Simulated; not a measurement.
Molecular dynamics of SnH$_{5}$OF (part 1 of 3)

The run: molecular dynamics of SnH$_{5}$OF. Method and program: RKS PBE-D4/def2-SVP.

It belongs to a series of runs on one base structure; here: dynamics from the highest image of the converged band. Figures and captions count atoms from 1; the log counts them from 0 in places.

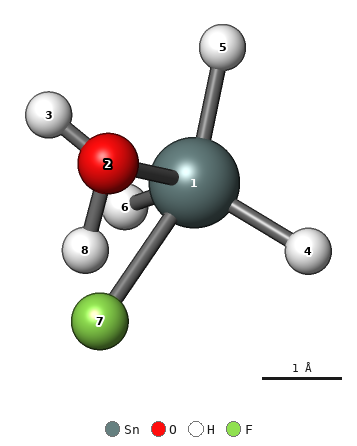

The structure as given in the input (ball-and-stick view, seen at a tilt; atoms are numbered from 1 in the order of the input). Sticks mark near contacts. Bond lengths as drawn: F–Sn 2.29 Å, H–O 0.98 to 1.18 Å, H–Sn 1.72 to 1.75 Å and O–Sn 2.21 Å.

The input
```yaml
crystal:
  periodic: [false, false, false]
  atoms:
    - { symbol: Sn, position_ang: [0.059624, -0.149938, -0.11343] }
    - { symbol: O, position_ang: [0.164321, -0.044856, 2.092247] }
    - { symbol: H, position_ang: [-0.708865, -0.104285, 2.525188] }
    - { symbol: H, position_ang: [1.608251, 0.2513, -0.738311] }
    - { symbol: H, position_ang: [-0.941938, 1.28687, -0.116143] }
    - { symbol: H, position_ang: [-0.875999, -1.393164, -0.861144] }
    - { symbol: F, position_ang: [1.020074, -1.870712, 1.050366] }
    - { symbol: H, position_ang: [0.639132, -1.099815, 1.885526] }
basis:
  gaussian: { orbitals: def2-SVP }
hamiltonian:
  xc: pbe
  dispersion: d4
md:
  timestep: 0.5
  n_steps: 200
  ensemble: nve
  temperature: 100.0
  initial_velocities: maxwell_boltzmann
  seed: 4594
```

Run on 1 thread of AMD EPYC (Zen 5), 32 GiB of memory available, shared host.

Command:
```bash
dft run input.yaml --threads 1 --pin off --max-ram 2048MiB --backend cpu --events-out ev --progress --plain --runs-dir out
```

The program's output
```
Engine: dft, x86_64-unknown-linux-gnu
Functional definition: PBE
  parameter kappa = 0.804
  parameter beta = 0.06672455060314922
  exchange = pbe_x(kappa = kappa, mu = beta*pi^2/3)
  correlation = pbe_c(beta = beta)
872 factors; their error is unknown
mean field evaluation 1: about -10661.5807 eV, gradient 5.8e1 eV
mean field evaluation 2: about -10631.4452 eV, gradient 1.3e2 eV
mean field evaluation 4: about -10667.1137 eV, gradient 1.4e1 eV
mean field evaluation 8: about -10667.4443 eV, gradient 1.3e-1 eV
mean field evaluation 16: about -10667.4229 eV, gradient 4.4e-5 eV
mean field -10667.42293448 eV, -392.0205622032 hartree, gradient 4.4e-5 eV, S^2 0.000000; 0 other end points of the search recorded, 0 dependent functions left out
the calculation of the forces begins
reference -10667.42297341 eV, -392.0205636337 hartree; 22, 22 occupied and 57, 57 virtual orbitals, 872 factors
md step     0: t =     0.00 fs  T =   100.0 K  F+E_penalty+E_count = -10667.53780026 eV  E_kin = 0.077556 eV  conserved = -10667.46024426 eV  (25 SCF iters)
these checks for a lower state are left out or cut short: starts, cluster_reference, orbital_swaps, neighbouring_geometries, increment
872 factors; their error is unknown
mean field -10667.42197767 eV, -392.0205270409 hartree, gradient 1.2e-5 eV, S^2 0.000000; 0 other end points of the search recorded, 0 dependent functions left out
the calculation of the forces begins
reference -10667.42201661 eV, -392.0205284721 hartree; 22, 22 occupied and 57, 57 virtual orbitals, 872 factors
md step     1: t =     0.50 fs  T =    98.7 K  F+E_penalty+E_count = -10667.53681279 eV  E_kin = 0.076581 eV  conserved = -10667.46023203 eV  (28 SCF iters)
[... from here on the SCF iterations and repeated set-up lines of each step are left out, up to the last step ...]
md step     2: t =     1.00 fs  T =    95.2 K  F+E_penalty+E_count = -10667.53401879 eV  E_kin = 0.073814 eV  conserved = -10667.46020437 eV  (28 SCF iters)
md step     3: t =     1.50 fs  T =    89.8 K  F+E_penalty+E_count = -10667.52984324 eV  E_kin = 0.069675 eV  conserved = -10667.46016850 eV  (28 SCF iters)
md step     4: t =     2.00 fs  T =    83.4 K  F+E_penalty+E_count = -10667.52484305 eV  E_kin = 0.064710 eV  conserved = -10667.46013271 eV  (27 SCF iters)
md step     5: t =     2.50 fs  T =    76.7 K  F+E_penalty+E_count = -10667.51957690 eV  E_kin = 0.059473 eV  conserved = -10667.46010370 eV  (28 SCF iters)
md step     6: t =     3.00 fs  T =    70.2 K  F+E_penalty+E_count = -10667.51449873 eV  E_kin = 0.054414 eV  conserved = -10667.46008486 eV  (28 SCF iters)
md step     7: t =     3.50 fs  T =    64.2 K  F+E_penalty+E_count = -10667.50990352 eV  E_kin = 0.049828 eV  conserved = -10667.46007583 eV  (28 SCF iters)
md step     8: t =     4.00 fs  T =    59.1 K  F+E_penalty+E_count = -10667.50593297 eV  E_kin = 0.045860 eV  conserved = -10667.46007323 eV  (28 SCF iters)
md step     9: t =     4.50 fs  T =    54.9 K  F+E_penalty+E_count = -10667.50262796 eV  E_kin = 0.042555 eV  conserved = -10667.46007249 eV  (28 SCF iters)
md step    10: t =     5.00 fs  T =    51.5 K  F+E_penalty+E_count = -10667.49999772 eV  E_kin = 0.039927 eV  conserved = -10667.46007060 eV  (28 SCF iters)
md step    11: t =     5.50 fs  T =    49.0 K  F+E_penalty+E_count = -10667.49806695 eV  E_kin = 0.037999 eV  conserved = -10667.46006760 eV  (28 SCF iters)
md step    12: t =     6.00 fs  T =    47.5 K  F+E_penalty+E_count = -10667.49687370 eV  E_kin = 0.036807 eV  conserved = -10667.46006720 eV  (28 SCF iters)
md step    13: t =     6.50 fs  T =    46.9 K  F+E_penalty+E_count = -10667.49641425 eV  E_kin = 0.036340 eV  conserved = -10667.46007460 eV  (28 SCF iters)
md step    14: t =     7.00 fs  T =    47.0 K  F+E_penalty+E_count = -10667.49656577 eV  E_kin = 0.036473 eV  conserved = -10667.46009303 eV  (28 SCF iters)
md step    15: t =     7.50 fs  T =    47.6 K  F+E_penalty+E_count = -10667.49703740 eV  E_kin = 0.036916 eV  conserved = -10667.46012122 eV  (28 SCF iters)
md step    16: t =     8.00 fs  T =    48.0 K  F+E_penalty+E_count = -10667.49739132 eV  E_kin = 0.037238 eV  conserved = -10667.46015291 eV  (28 SCF iters)
md step    17: t =     8.50 fs  T =    47.7 K  F+E_penalty+E_count = -10667.49714008 eV  E_kin = 0.036961 eV  conserved = -10667.46017913 eV  (26 SCF iters)
md step    18: t =     9.00 fs  T =    46.0 K  F+E_penalty+E_count = -10667.49588512 eV  E_kin = 0.035693 eV  conserved = -10667.46019194 eV  (28 SCF iters)
md step    19: t =     9.50 fs  T =    42.9 K  F+E_penalty+E_count = -10667.49343959 eV  E_kin = 0.033252 eV  conserved = -10667.46018746 eV  (28 SCF iters)
md step    20: t =    10.00 fs  T =    38.3 K  F+E_penalty+E_count = -10667.48988839 eV  E_kin = 0.029721 eV  conserved = -10667.46016693 eV  (28 SCF iters)
md step    21: t =    10.50 fs  T =    32.8 K  F+E_penalty+E_count = -10667.48556846 eV  E_kin = 0.025433 eV  conserved = -10667.46013569 eV  (28 SCF iters)
md step    22: t =    11.00 fs  T =    26.9 K  F+E_penalty+E_count = -10667.48098405 eV  E_kin = 0.020883 eV  conserved = -10667.46010108 eV  (28 SCF iters)
md step    23: t =    11.50 fs  T =    21.4 K  F+E_penalty+E_count = -10667.47669061 eV  E_kin = 0.016621 eV  conserved = -10667.46007009 eV  (28 SCF iters)
md step    24: t =    12.00 fs  T =    16.9 K  F+E_penalty+E_count = -10667.47318449 eV  E_kin = 0.013137 eV  conserved = -10667.46004752 eV  (28 SCF iters)
md step    25: t =    12.50 fs  T =    13.9 K  F+E_penalty+E_count = -10667.47082711 eV  E_kin = 0.010792 eV  conserved = -10667.46003518 eV  (28 SCF iters)
md step    26: t =    13.00 fs  T =    12.6 K  F+E_penalty+E_count = -10667.46981737 eV  E_kin = 0.009785 eV  conserved = -10667.46003204 eV  (28 SCF iters)
md step    27: t =    13.50 fs  T =    13.1 K  F+E_penalty+E_count = -10667.47020829 eV  E_kin = 0.010173 eV  conserved = -10667.46003550 eV  (28 SCF iters)
md step    28: t =    14.00 fs  T =    15.3 K  F+E_penalty+E_count = -10667.47194773 eV  E_kin = 0.011905 eV  conserved = -10667.46004321 eV  (28 SCF iters)
md step    29: t =    14.50 fs  T =    19.2 K  F+E_penalty+E_count = -10667.47491422 eV  E_kin = 0.014860 eV  conserved = -10667.46005461 eV  (28 SCF iters)
md step    30: t =    15.00 fs  T =    24.3 K  F+E_penalty+E_count = -10667.47892459 eV  E_kin = 0.018853 eV  conserved = -10667.46007122 eV  (28 SCF iters)
md step    31: t =    15.50 fs  T =    30.5 K  F+E_penalty+E_count = -10667.48371084 eV  E_kin = 0.023616 eV  conserved = -10667.46009490 eV  (28 SCF iters)
md step    32: t =    16.00 fs  T =    37.1 K  F+E_penalty+E_count = -10667.48889153 eV  E_kin = 0.028766 eV  conserved = -10667.46012555 eV  (28 SCF iters)
md step    33: t =    16.50 fs  T =    43.6 K  F+E_penalty+E_count = -10667.49397572 eV  E_kin = 0.033817 eV  conserved = -10667.46015918 eV  (28 SCF iters)
md step    34: t =    17.00 fs  T =    49.3 K  F+E_penalty+E_count = -10667.49842622 eV  E_kin = 0.038238 eV  conserved = -10667.46018852 eV  (28 SCF iters)
md step    35: t =    17.50 fs  T =    53.6 K  F+E_penalty+E_count = -10667.50177330 eV  E_kin = 0.041568 eV  conserved = -10667.46020579 eV  (28 SCF iters)
md step    36: t =    18.00 fs  T =    56.1 K  F+E_penalty+E_count = -10667.50373631 eV  E_kin = 0.043530 eV  conserved = -10667.46020614 eV  (26 SCF iters)
md step    37: t =    18.50 fs  T =    56.9 K  F+E_penalty+E_count = -10667.50430086 eV  E_kin = 0.044111 eV  conserved = -10667.46018971 eV  (28 SCF iters)
md step    38: t =    19.00 fs  T =    56.2 K  F+E_penalty+E_count = -10667.50371837 eV  E_kin = 0.043557 eV  conserved = -10667.46016149 eV  (28 SCF iters)
md step    39: t =    19.50 fs  T =    54.5 K  F+E_penalty+E_count = -10667.50242957 eV  E_kin = 0.042300 eV  conserved = -10667.46012926 eV  (28 SCF iters)
md step    40: t =    20.00 fs  T =    52.7 K  F+E_penalty+E_count = -10667.50094276 eV  E_kin = 0.040842 eV  conserved = -10667.46010084 eV  (28 SCF iters)
md step    41: t =    20.50 fs  T =    51.1 K  F+E_penalty+E_count = -10667.49971040 eV  E_kin = 0.039629 eV  conserved = -10667.46008166 eV  (28 SCF iters)
md step    42: t =    21.00 fs  T =    50.2 K  F+E_penalty+E_count = -10667.49904243 eV  E_kin = 0.038969 eV  conserved = -10667.46007344 eV  (28 SCF iters)
md step    43: t =    21.50 fs  T =    50.3 K  F+E_penalty+E_count = -10667.49907801 eV  E_kin = 0.039004 eV  conserved = -10667.46007412 eV  (28 SCF iters)
md step    44: t =    22.00 fs  T =    51.2 K  F+E_penalty+E_count = -10667.49981586 eV  E_kin = 0.039737 eV  conserved = -10667.46007932 eV  (28 SCF iters)
md step    45: t =    22.50 fs  T =    53.0 K  F+E_penalty+E_count = -10667.50118207 eV  E_kin = 0.041098 eV  conserved = -10667.46008445 eV  (28 SCF iters)
md step    46: t =    23.00 fs  T =    55.5 K  F+E_penalty+E_count = -10667.50310019 eV  E_kin = 0.043013 eV  conserved = -10667.46008721 eV  (28 SCF iters)
md step    47: t =    23.50 fs  T =    58.6 K  F+E_penalty+E_count = -10667.50552628 eV  E_kin = 0.045437 eV  conserved = -10667.46008897 eV  (28 SCF iters)
md step    48: t =    24.00 fs  T =    62.3 K  F+E_penalty+E_count = -10667.50842794 eV  E_kin = 0.048334 eV  conserved = -10667.46009415 eV  (28 SCF iters)
md step    49: t =    24.50 fs  T =    66.5 K  F+E_penalty+E_count = -10667.51171703 eV  E_kin = 0.051609 eV  conserved = -10667.46010763 eV  (28 SCF iters)
md step    50: t =    25.00 fs  T =    71.0 K  F+E_penalty+E_count = -10667.51517689 eV  E_kin = 0.055046 eV  conserved = -10667.46013128 eV  (28 SCF iters)
md step    51: t =    25.50 fs  T =    75.1 K  F+E_penalty+E_count = -10667.51843614 eV  E_kin = 0.058274 eV  conserved = -10667.46016173 eV  (28 SCF iters)
md step    52: t =    26.00 fs  T =    78.4 K  F+E_penalty+E_count = -10667.52102097 eV  E_kin = 0.060829 eV  conserved = -10667.46019153 eV  (28 SCF iters)
md step    53: t =    26.50 fs  T =    80.3 K  F+E_penalty+E_count = -10667.52247375 eV  E_kin = 0.062262 eV  conserved = -10667.46021158 eV  (28 SCF iters)
md step    54: t =    27.00 fs  T =    80.3 K  F+E_penalty+E_count = -10667.52249217 eV  E_kin = 0.062277 eV  conserved = -10667.46021537 eV  (28 SCF iters)
md step    55: t =    27.50 fs  T =    78.4 K  F+E_penalty+E_count = -10667.52102960 eV  E_kin = 0.060828 eV  conserved = -10667.46020132 eV  (26 SCF iters)
md step    56: t =    28.00 fs  T =    75.0 K  F+E_penalty+E_count = -10667.51831929 eV  E_kin = 0.058146 eV  conserved = -10667.46017295 eV  (28 SCF iters)
md step    57: t =    28.50 fs  T =    70.5 K  F+E_penalty+E_count = -10667.51481845 eV  E_kin = 0.054681 eV  conserved = -10667.46013727 eV  (28 SCF iters)
md step    58: t =    29.00 fs  T =    65.8 K  F+E_penalty+E_count = -10667.51109713 eV  E_kin = 0.050995 eV  conserved = -10667.46010235 eV  (28 SCF iters)
md step    59: t =    29.50 fs  T =    61.4 K  F+E_penalty+E_count = -10667.50771059 eV  E_kin = 0.047636 eV  conserved = -10667.46007499 eV  (28 SCF iters)
md step    60: t =    30.00 fs  T =    58.1 K  F+E_penalty+E_count = -10667.50509234 eV  E_kin = 0.045033 eV  conserved = -10667.46005902 eV  (28 SCF iters)
md step    61: t =    30.50 fs  T =    56.0 K  F+E_penalty+E_count = -10667.50349416 eV  E_kin = 0.043439 eV  conserved = -10667.46005481 eV  (28 SCF iters)
md step    62: t =    31.00 fs  T =    55.3 K  F+E_penalty+E_count = -10667.50298153 eV  E_kin = 0.042922 eV  conserved = -10667.46005979 eV  (28 SCF iters)
md step    63: t =    31.50 fs  T =    56.0 K  F+E_penalty+E_count = -10667.50347447 eV  E_kin = 0.043404 eV  conserved = -10667.46007015 eV  (28 SCF iters)
md step    64: t =    32.00 fs  T =    57.7 K  F+E_penalty+E_count = -10667.50480719 eV  E_kin = 0.044724 eV  conserved = -10667.46008290 eV  (28 SCF iters)
md step    65: t =    32.50 fs  T =    60.2 K  F+E_penalty+E_count = -10667.50677415 eV  E_kin = 0.046677 eV  conserved = -10667.46009733 eV  (28 SCF iters)
md step    66: t =    33.00 fs  T =    63.2 K  F+E_penalty+E_count = -10667.50914057 eV  E_kin = 0.049026 eV  conserved = -10667.46011486 eV  (28 SCF iters)
md step    67: t =    33.50 fs  T =    66.4 K  F+E_penalty+E_count = -10667.51162115 eV  E_kin = 0.051484 eV  conserved = -10667.46013710 eV  (28 SCF iters)
md step    68: t =    34.00 fs  T =    69.2 K  F+E_penalty+E_count = -10667.51385685 eV  E_kin = 0.053694 eV  conserved = -10667.46016324 eV  (28 SCF iters)
md step    69: t =    34.50 fs  T =    71.2 K  F+E_penalty+E_count = -10667.51542935 eV  E_kin = 0.055241 eV  conserved = -10667.46018875 eV  (28 SCF iters)
md step    70: t =    35.00 fs  T =    71.9 K  F+E_penalty+E_count = -10667.51593233 eV  E_kin = 0.055726 eV  conserved = -10667.46020651 eV  (28 SCF iters)
md step    71: t =    35.50 fs  T =    70.8 K  F+E_penalty+E_count = -10667.51508229 eV  E_kin = 0.054872 eV  conserved = -10667.46020984 eV  (28 SCF iters)
md step    72: t =    36.00 fs  T =    67.9 K  F+E_penalty+E_count = -10667.51282213 eV  E_kin = 0.052626 eV  conserved = -10667.46019575 eV  (28 SCF iters)
md step    73: t =    36.50 fs  T =    63.4 K  F+E_penalty+E_count = -10667.50936855 eV  E_kin = 0.049202 eV  conserved = -10667.46016633 eV  (28 SCF iters)
md step    74: t =    37.00 fs  T =    58.1 K  F+E_penalty+E_count = -10667.50518010 eV  E_kin = 0.045052 eV  conserved = -10667.46012807 eV  (26 SCF iters)
md step    75: t =    37.50 fs  T =    52.6 K  F+E_penalty+E_count = -10667.50085663 eV  E_kin = 0.040767 eV  conserved = -10667.46008941 eV  (28 SCF iters)
md step    76: t =    38.00 fs  T =    47.6 K  F+E_penalty+E_count = -10667.49700652 eV  E_kin = 0.036948 eV  conserved = -10667.46005802 eV  (28 SCF iters)
md step    77: t =    38.50 fs  T =    44.0 K  F+E_penalty+E_count = -10667.49412540 eV  E_kin = 0.034087 eV  conserved = -10667.46003862 eV  (28 SCF iters)
md step    78: t =    39.00 fs  T =    41.9 K  F+E_penalty+E_count = -10667.49252116 eV  E_kin = 0.032489 eV  conserved = -10667.46003194 eV  (28 SCF iters)
md step    79: t =    39.50 fs  T =    41.6 K  F+E_penalty+E_count = -10667.49230146 eV  E_kin = 0.032266 eV  conserved = -10667.46003512 eV  (28 SCF iters)
md step    80: t =    40.00 fs  T =    43.0 K  F+E_penalty+E_count = -10667.49341768 eV  E_kin = 0.033374 eV  conserved = -10667.46004338 eV  (28 SCF iters)
md step    81: t =    40.50 fs  T =    46.0 K  F+E_penalty+E_count = -10667.49573958 eV  E_kin = 0.035687 eV  conserved = -10667.46005235 eV  (28 SCF iters)
md step    82: t =    41.00 fs  T =    50.4 K  F+E_penalty+E_count = -10667.49912295 eV  E_kin = 0.039063 eV  conserved = -10667.46006034 eV  (28 SCF iters)
md step    83: t =    41.50 fs  T =    55.9 K  F+E_penalty+E_count = -10667.50343581 eV  E_kin = 0.043367 eV  conserved = -10667.46006924 eV  (28 SCF iters)
md step    84: t =    42.00 fs  T =    62.5 K  F+E_penalty+E_count = -10667.50852988 eV  E_kin = 0.048446 eV  conserved = -10667.46008345 eV  (28 SCF iters)
md step    85: t =    42.50 fs  T =    69.7 K  F+E_penalty+E_count = -10667.51417595 eV  E_kin = 0.054069 eV  conserved = -10667.46010648 eV  (28 SCF iters)
md step    86: t =    43.00 fs  T =    77.2 K  F+E_penalty+E_count = -10667.52001034 eV  E_kin = 0.059872 eV  conserved = -10667.46013815 eV  (28 SCF iters)
md step    87: t =    43.50 fs  T =    84.3 K  F+E_penalty+E_count = -10667.52553932 eV  E_kin = 0.065366 eV  conserved = -10667.46017327 eV  (28 SCF iters)
md step    88: t =    44.00 fs  T =    90.3 K  F+E_penalty+E_count = -10667.53022054 eV  E_kin = 0.070017 eV  conserved = -10667.46020317 eV  (28 SCF iters)
md step    89: t =    44.50 fs  T =    94.6 K  F+E_penalty+E_count = -10667.53359712 eV  E_kin = 0.073378 eV  conserved = -10667.46021929 eV  (28 SCF iters)
md step    90: t =    45.00 fs  T =    97.0 K  F+E_penalty+E_count = -10667.53542919 eV  E_kin = 0.075212 eV  conserved = -10667.46021677 eV  (28 SCF iters)
md step    91: t =    45.50 fs  T =    97.4 K  F+E_penalty+E_count = -10667.53576868 eV  E_kin = 0.075572 eV  conserved = -10667.46019622 eV  (28 SCF iters)
md step    92: t =    46.00 fs  T =    96.4 K  F+E_penalty+E_count = -10667.53494952 eV  E_kin = 0.074786 eV  conserved = -10667.46016313 eV  (28 SCF iters)
md step    93: t =    46.50 fs  T =    94.6 K  F+E_penalty+E_count = -10667.53350102 eV  E_kin = 0.073375 eV  conserved = -10667.46012581 eV  (26 SCF iters)
md step    94: t =    47.00 fs  T =    92.7 K  F+E_penalty+E_count = -10667.53201731 eV  E_kin = 0.071925 eV  conserved = -10667.46009261 eV  (28 SCF iters)
md step    95: t =    47.50 fs  T =    91.5 K  F+E_penalty+E_count = -10667.53102535 eV  E_kin = 0.070956 eV  conserved = -10667.46006972 eV  (28 SCF iters)
md step    96: t =    48.00 fs  T =    91.3 K  F+E_penalty+E_count = -10667.53088840 eV  E_kin = 0.070829 eV  conserved = -10667.46005972 eV  (28 SCF iters)
md step    97: t =    48.50 fs  T =    92.5 K  F+E_penalty+E_count = -10667.53176684 eV  E_kin = 0.071706 eV  conserved = -10667.46006122 eV  (28 SCF iters)
md step    98: t =    49.00 fs  T =    94.9 K  F+E_penalty+E_count = -10667.53363922 eV  E_kin = 0.073569 eV  conserved = -10667.46007027 eV  (28 SCF iters)
md step    99: t =    49.50 fs  T =    98.4 K  F+E_penalty+E_count = -10667.53636421 eV  E_kin = 0.076282 eV  conserved = -10667.46008231 eV  (28 SCF iters)
md step   100: t =    50.00 fs  T =   102.7 K  F+E_penalty+E_count = -10667.53975130 eV  E_kin = 0.079657 eV  conserved = -10667.46009435 eV  (28 SCF iters)
md step   101: t =    50.50 fs  T =   107.7 K  F+E_penalty+E_count = -10667.54360585 eV  E_kin = 0.083500 eV  conserved = -10667.46010623 eV  (28 SCF iters)
md step   102: t =    51.00 fs  T =   113.0 K  F+E_penalty+E_count = -10667.54773127 eV  E_kin = 0.087611 eV  conserved = -10667.46011994 eV  (28 SCF iters)
md step   103: t =    51.50 fs  T =   118.3 K  F+E_penalty+E_count = -10667.55189921 eV  E_kin = 0.091762 eV  conserved = -10667.46013730 eV  (28 SCF iters)
md step   104: t =    52.00 fs  T =   123.4 K  F+E_penalty+E_count = -10667.55582327 eV  E_kin = 0.095666 eV  conserved = -10667.46015742 eV  (28 SCF iters)
md step   105: t =    52.50 fs  T =   127.6 K  F+E_penalty+E_count = -10667.55917404 eV  E_kin = 0.098998 eV  conserved = -10667.46017617 eV  (28 SCF iters)
md step   106: t =    53.00 fs  T =   130.8 K  F+E_penalty+E_count = -10667.56164640 eV  E_kin = 0.101459 eV  conserved = -10667.46018722 eV  (28 SCF iters)
md step   107: t =    53.50 fs  T =   132.6 K  F+E_penalty+E_count = -10667.56305753 eV  E_kin = 0.102872 eV  conserved = -10667.46018547 eV  (28 SCF iters)
md step   108: t =    54.00 fs  T =   133.1 K  F+E_penalty+E_count = -10667.56342749 eV  E_kin = 0.103258 eV  conserved = -10667.46016924 eV  (28 SCF iters)
```
